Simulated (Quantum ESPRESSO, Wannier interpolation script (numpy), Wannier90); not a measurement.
# 1T MoFI monolayer: anomalous Hall and Nernst conductivities from Wannier functions, part 2 of 3

How large a transverse current does the Berry curvature of 1T MoFI monolayer drive, and how does it follow the filling?

Quantum ESPRESSO and Wannier90; PBE with U = 1 eV on Mo, plane waves, spinors with spin–orbit coupling; Wannier interpolation.

So far. Step 3 (Relaxation): Over 13 geometries the lattice constant goes from 3.628 to 3.668 Å and the thickness between the outer atoms from 2.80 to 2.75 Å; the total force ends at 0.011 eV/Å. Step 4 (SCF on spinors): The run ends ferromagnetic, in the typed pattern.

### Step 8. Wannier90

Level of this step: PBE+U plane-wave DFT on spinors with spin-orbit coupling, PseudoDojo norm-conserving fully relativistic potentials; Wannier functions (Wannier90).

The subspace is chosen for smoothness across the zone with the frozen states kept; with no localisation steps the functions are the projections of the trial orbitals on that subspace.

w.win

```
num_wann = 28
num_bands = 94
exclude_bands = 1-8
dis_win_max = 19.53
dis_froz_max = 3.14
dis_num_iter = 40
dis_conv_tol = 1e-7
dis_mix_ratio = 0.8
num_iter = 0
conv_tol = 1e-6
conv_window = 4
num_print_cycles = 50
guiding_centres = true
spinors = true
spn_formatted = true
write_u_matrices = true
begin projections
f=0.000000,0.000000,0.514688:s;d
f=0.333333,0.666667,0.578666:s;p
f=0.666667,0.333333,0.406646:s;p
end projections
begin unit_cell_cart
ang
 3.66771246 0.00000000 0.00000000
 -1.83385623 3.17633216 0.00000000
 0.00000000 0.00000000 15.96000000
end unit_cell_cart
begin atoms_frac
Mo 0.00000000 0.00000000 0.51468759
F 0.33333333 0.66666667 0.57866609
I 0.66666667 0.33333333 0.40664632
end atoms_frac
mp_grid = 4 4 1
begin kpoints
 0.0000000000 0.0000000000 0.0000000000
 0.0000000000 0.2500000000 0.0000000000
 0.0000000000 0.5000000000 0.0000000000
 ... (the rest of the uniform mesh)
end kpoints
```

Started as:

```sh
> OMP_NUM_THREADS=1 mpirun -n 4 wannier90.x w > wannier90.out
```

The log of the run:

```text
[excerpt: banners, tables of k-points and intermediate centres left out]
                                    SYSTEM
                                    ------
                              Lattice Vectors (Ang)
                    a_1     3.667712   0.000000   0.000000
                    a_2    -1.833856   3.176332   0.000000
                    a_3     0.000000   0.000000  15.960000
                   Unit Cell Volume:     185.93197  (Ang^3)
                        Reciprocal-Space Vectors (Ang^-1)
                    b_1     1.713107   0.989063  -0.000000
                    b_2     0.000000   1.978126   0.000000
                    b_3     0.000000  -0.000000   0.393683
 *----------------------------------------------------------------------------*
 |   Site       Fractional Coordinate          Cartesian Coordinate (Ang)     |
 +----------------------------------------------------------------------------+
 | mo   1   0.00000   0.00000   0.51469   |    0.00000   0.00000   8.21441    |
 | f    1   0.33333   0.66667   0.57867   |   -0.00000   2.11755   9.23551    |
 | i    1   0.66667   0.33333   0.40665   |    1.83386   1.05878   6.49008    |
 *----------------------------------------------------------------------------*
                                ------------
[... cut ...]
  WF centre and spread   10  ( -0.000000,  0.008784,  8.120422 )     1.49321109
  WF centre and spread   11  ( -0.000000,  0.018943,  8.142166 )     1.37549059
  WF centre and spread   12  ( -0.000000, -0.008895,  8.120423 )     1.49318395
  WF centre and spread   13  ( -0.000017,  2.117564,  9.229543 )     0.49465573
  WF centre and spread   14  ( -0.000017,  2.117564,  9.229633 )     0.50580688
  WF centre and spread   15  ( -0.000000,  2.117555,  9.217559 )     0.58643137
  WF centre and spread   16  ( -0.000000,  2.117555,  9.220439 )     0.58407609
  WF centre and spread   17  (  0.000012,  2.122162,  9.209784 )     0.59694473
  WF centre and spread   18  (  0.000012,  2.122683,  9.214532 )     0.57906976
  WF centre and spread   19  ( -0.000001,  2.112870,  9.209784 )     0.59694235
  WF centre and spread   20  ( -0.000001,  2.112346,  9.214532 )     0.57906667
  WF centre and spread   21  (  1.833873,  1.058768,  6.507419 )     1.38135827
  WF centre and spread   22  (  1.833873,  1.058768,  6.508438 )     1.38006521
  WF centre and spread   23  (  1.833857,  1.058777,  6.476978 )     2.37722196
  WF centre and spread   24  (  1.833857,  1.058777,  6.496353 )     2.27358651
  WF centre and spread   25  (  1.833839,  1.047913,  6.507802 )     2.07129634
  WF centre and spread   26  (  1.833839,  1.053651,  6.495265 )     2.05802381
  WF centre and spread   27  (  1.833857,  1.070356,  6.507802 )     2.07135576
  WF centre and spread   28  (  1.833857,  1.064218,  6.495264 )     2.05805157
  Sum of centres and spreads ( 14.670852, 25.409450,225.425976 )    39.87872213
         Spreads (Ang^2)       Omega I      =    29.274184477
        ================       Omega D      =     0.072405224
                               Omega OD     =    10.532132448
    Final Spread (Ang^2)       Omega Total  =    39.878722149
 Writing checkpoint file w.chk... done
 *---------------------------------------------------------------------------*
 |                               PLOTTING                                    |
 *---------------------------------------------------------------------------*
 *===========================================================================*
 *===========================================================================*
 All done: wannier90 exiting
```

Wannier90's subspace iteration was stopped at its cap, which is common practice; the check of the interpolation is the first test of the model.

Read from the output:

* gauge-invariant spread: 29.27 Å²
* diagonal spread: 0.07241 Å²
* off-diagonal spread: 10.53 Å²
* total spread: 39.88 Å²

### Step 9. Check of the interpolation

Before any sum the model is held against the path.

w.win

```
(the same file with)
geninterp = true
```

Started as:

```sh
> OMP_NUM_THREADS=1 postw90.x w > geninterp.out
```

The log of the run:

```text
[excerpt: banners, tables of k-points and intermediate centres left out]
                                    SYSTEM
                                    ------
                              Lattice Vectors (Ang)
                    a_1     3.667712   0.000000   0.000000
                    a_2    -1.833856   3.176332   0.000000
                    a_3     0.000000   0.000000  15.960000
                   Unit Cell Volume:     185.93197  (Ang^3)
                        Reciprocal-Space Vectors (Ang^-1)
                    b_1     1.713107   0.989063  -0.000000
                    b_2     0.000000   1.978126   0.000000
                    b_3     0.000000  -0.000000   0.393683
 *----------------------------------------------------------------------------*
 |   Site       Fractional Coordinate          Cartesian Coordinate (Ang)     |
 +----------------------------------------------------------------------------+
 | mo   1   0.00000   0.00000   0.51469   |    0.00000   0.00000   8.21441    |
 | f    1   0.33333   0.66667   0.57867   |   -0.00000   2.11755   9.23551    |
 | i    1   0.66667   0.33333   0.40665   |    1.83386   1.05878   6.49008    |
 *----------------------------------------------------------------------------*
 *-------------------------------- POSTW90 -----------------------------------*
 |  Number of Wannier Functions               :                28             |
 |  Number of electrons per state             :                 1             |
 |  Scissor shift applied to conduction bands :             0.000             |
 |  Number of valence bands                   :       not defined             |
 |  Fermi energy (eV)                         :             0.000             |
 |  Output verbosity (1=low, 5=high)          :                 1             |
[... cut ...]
 *----------------------------------------------------------------------------*
 *----------------------------------------------------------------------------*
 *------------------------Generic Band Interpolation--------------------------*
 |  Compute Properties at given k-points      :                 T             |
 |  Calculate band gradients                  :                 F             |
 |  Write data into a single file             :                 T             |
 *----------------------------------------------------------------------------*
 *---------------------------------- K-MESH ----------------------------------*
 +----------------------------------------------------------------------------+
 |                    Distance to Nearest-Neighbour Shells                    |
 |                    ------------------------------------                    |
 |          Shell             Distance (Ang^-1)          Multiplicity         |
 |          -----             -----------------          ------------         |
 +----------------------------------------------------------------------------+
 | The b-vectors are chosen automatically                                     |
 | The following shells are used:                       1,  2                 |
 +----------------------------------------------------------------------------+
 |                        Shell   # Nearest-Neighbours                        |
 |                        -----   --------------------                        |
 |                          1               2                                 |
 |                          2               6                                 |
 +----------------------------------------------------------------------------+
 | Completeness relation is fully satisfied [Eq. (B1), PRB 56, 12847 (1997)]  |
 +----------------------------------------------------------------------------+
 |                  b_k Vectors (Ang^-1) and Weights (Ang^2)                  |
 |                  ----------------------------------------                  |
 |            No.         b_k(x)      b_k(y)      b_k(z)        w_b           |
 |            ---        --------------------------------     --------        |
 +----------------------------------------------------------------------------+
 |                           b_k Directions (Ang^-1)                          |
 |                           -----------------------                          |
 |            No.           x           y           z                         |
 |            ---        --------------------------------                     |
 +----------------------------------------------------------------------------+
 Reading restart information from file w.chk :
 written on   at 00:03:12 ... done
 *---------------------------------------------------------------------------*
 |                      Generic Band Interpolation routines                  |
 *---------------------------------------------------------------------------*
 |                                All done.                                  |
 *---------------------------------------------------------------------------*
 *===========================================================================*
 *===========================================================================*
 All done: postw90 exiting
```

Wannier model against the run's bands. Electronic bands along the path, in eV, zero at the Fermi level; # counts the bands kept:

```csv
point,#7,#8,#9,#10,#11,#12,#13,#14
Γ,-1.99,-1.98,-1.95,-0.32,-0.18,0.15,1.11,1.13
M,-2.50,-1.22,-1.01,-0.80,1.04,1.15,1.25,1.26
K,-1.70,-1.54,-1.09,-0.11,0.13,0.69,1.01,1.10
Γ,-1.99,-1.98,-1.95,-0.32,-0.18,0.15,1.11,1.13
```

The same for DFT:

```csv
point,#7,#8,#9,#10,#11,#12,#13,#14
Γ,-1.99,-1.98,-1.95,-0.32,-0.18,0.15,1.11,1.13
M,-2.50,-1.22,-1.01,-0.80,1.04,1.15,1.25,1.26
K,-1.71,-1.57,-1.08,-0.10,0.18,0.74,0.97,1.09
Γ,-1.99,-1.98,-1.95,-0.32,-0.18,0.15,1.11,1.13
```

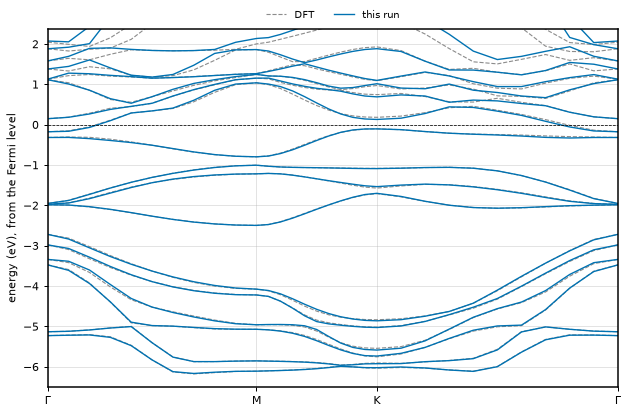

Electronic bands along the path; dashed: DFT.

Numbers from this step:

| Property | Result |
| --- | --- |
| miss along the path near the Fermi energy, r.m.s. | 0.0289 eV |
| miss along the path near the Fermi energy, largest | 0.1683 eV |

### Step 10. Hall conductivity by postw90

postw90 sums the same curvature point by point at zero temperature, here on a coarse mesh as a check of size and sign.

w.win

```
(the same file with)
berry = true
berry_task = ahc
berry_kmesh = 48 48 1
fermi_energy_min = 0.1946
fermi_energy_max = 2.1946
fermi_energy_step = 0.1
```

Started as:

```sh
> OMP_NUM_THREADS=1 mpirun -n 4 postw90.x w > ahc.out
```

The log of the run:

```text
[excerpt: banners, tables of k-points and intermediate centres left out]
                                    SYSTEM
                                    ------
                              Lattice Vectors (Ang)
                    a_1     3.667712   0.000000   0.000000
                    a_2    -1.833856   3.176332   0.000000
                    a_3     0.000000   0.000000  15.960000
                   Unit Cell Volume:     185.93197  (Ang^3)
                        Reciprocal-Space Vectors (Ang^-1)
                    b_1     1.713107   0.989063  -0.000000
                    b_2     0.000000   1.978126   0.000000
                    b_3     0.000000  -0.000000   0.393683
 *----------------------------------------------------------------------------*
 |   Site       Fractional Coordinate          Cartesian Coordinate (Ang)     |
 +----------------------------------------------------------------------------+
 | mo   1   0.00000   0.00000   0.51469   |    0.00000   0.00000   8.21441    |
 | f    1   0.33333   0.66667   0.57867   |   -0.00000   2.11755   9.23551    |
 | i    1   0.66667   0.33333   0.40665   |    1.83386   1.05878   6.49008    |
 *----------------------------------------------------------------------------*
 *-------------------------------- POSTW90 -----------------------------------*
 |  Number of Wannier Functions               :                28             |
 |  Number of electrons per state             :                 1             |
 |  Scissor shift applied to conduction bands :             0.000             |
 |  Number of valence bands                   :       not defined             |
 |  Fermi energy     :      21 steps from    0.195 to    2.195 eV             |
 |  Output verbosity (1=low, 5=high)          :                 1             |
[... cut ...]
 ==========     0.0538     0.0256  -141.3036
 Fermi energy (ev):    1.1946
  Points triggering refinement:    0( 0.00%)
 AHC (S/cm)       x          y          z
 ==========     0.0602     0.1316   -76.3806
 Fermi energy (ev):    1.2946
  Points triggering refinement:    2( 0.09%)
 AHC (S/cm)       x          y          z
 ==========     0.1700    -1.8125  -154.8663
 Fermi energy (ev):    1.3946
  Points triggering refinement:    0( 0.00%)
 AHC (S/cm)       x          y          z
 ==========     0.0711     0.0780   -57.5225
 Fermi energy (ev):    1.4946
  Points triggering refinement:    0( 0.00%)
 AHC (S/cm)       x          y          z
 ==========     0.1194    -0.1068  -103.7564
 Fermi energy (ev):    1.5946
  Points triggering refinement:    0( 0.00%)
 AHC (S/cm)       x          y          z
 ==========     0.0430     0.0818  -297.6576
 Fermi energy (ev):    1.6946
  Points triggering refinement:   16( 0.69%)
 AHC (S/cm)       x          y          z
 ==========    -0.3569     0.6798  -447.0165
 Fermi energy (ev):    1.7946
  Points triggering refinement:    2( 0.09%)
 AHC (S/cm)       x          y          z
 ==========     0.4949    -0.2998   -84.2842
 Fermi energy (ev):    1.8946
  Points triggering refinement:   17( 0.74%)
 AHC (S/cm)       x          y          z
 ==========    -0.0888     0.7755  -138.5278
 Fermi energy (ev):    1.9946
  Points triggering refinement:   22( 0.95%)
 AHC (S/cm)       x          y          z
 ==========     0.5211     0.5095  -239.4230
 Fermi energy (ev):    2.0946
  Points triggering refinement:   25( 1.09%)
 AHC (S/cm)       x          y          z
 ==========    -2.0834    -3.1769   198.1846
 Fermi energy (ev):    2.1946
  Points triggering refinement:    7( 0.30%)
 AHC (S/cm)       x          y          z
 ==========     0.1538     0.0809  -249.0316
 *===========================================================================*
 *===========================================================================*
 All done: postw90 exiting
```

T = 0 K, mesh [48, 48, 1]. Anomalous Hall conductivity, xy against shift of the Fermi energy, zero at the Fermi energy typed for the model:

```csv
shift of the Fermi energy (eV),"anomalous Hall conductivity, xy (e²/h)"
-1.000,-0.03
-0.900,0.007
-0.800,0
-0.700,-0.01
-0.600,-0.014
-0.500,-0.019
-0.400,-0.028
-0.300,-0.582
-0.200,-0.863
-0.100,-0.582
0.000,-0.315
0.100,-0.638
0.200,-0.237
0.300,-0.428
0.400,-1.23
0.500,-1.84
0.600,-0.347
0.700,-0.571
0.800,-0.986
0.900,0.817
1.000,-1.03
```

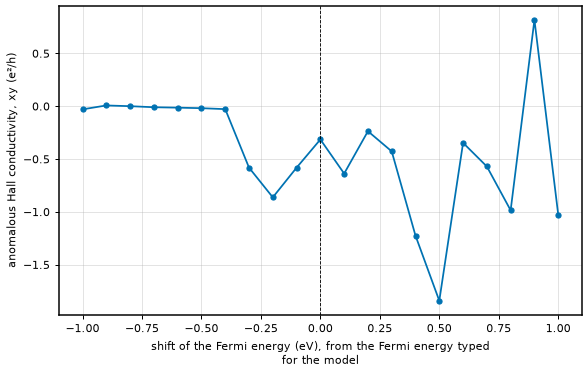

Anomalous Hall conductivity, xy against shift of the Fermi energy.

The scan is centred on the Fermi energy typed for the model. At zero temperature and on this coarse mesh it is a rough check: at zero shift it gives -0.315 against -0.473 from the script's dense sum, whose Fermi energy is moved by -48 meV.

(Continued in part 3 of 3.)

[Logs and program files are shortened in this print: banners, set-up blocks, solver, clock and traceback lines can be left out without a mark of their own.]

[Logs are printed without paths, hosts, clocks, repeated set-up lines and the standing remarks that a program may print on its own settings, such as how far it seeks lower states.]

[Hosts, paths, dates, database ids (printed as entryN), source tags and the programs' standing remarks are cut or masked in the printed files.]

[Where a cell is said to come from a database of computed structures, the database is the Materials Project.]

[Lattice constants of own cells that a recipe calls measured were typed without a cited source.]

[This study's Quantum ESPRESSO runs used version 7.5.]
